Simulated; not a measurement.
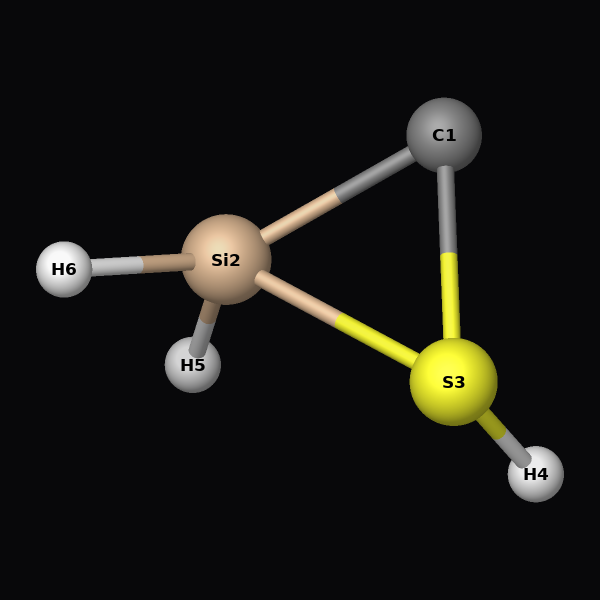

The atoms are numbered. Charge 0, doublet. The geometry was computed by an optimisation with PBE-D4/def2-SVP. No frequency run is at hand to confirm it as a minimum.

List the bonds and their lengths.

```tsv
bond	length (Å)
C1–Si2	1.897
C1–S3	2.002
Si2–S3	2.228
Si2–H5	1.508
Si2–H6	1.506
S3–H4	1.375
```

The run behind this (6 atoms in its input) took 14 s of wall time on 2 threads of Arm Neoverse V2. The host was shared, so the time is rough. The program was a development build.
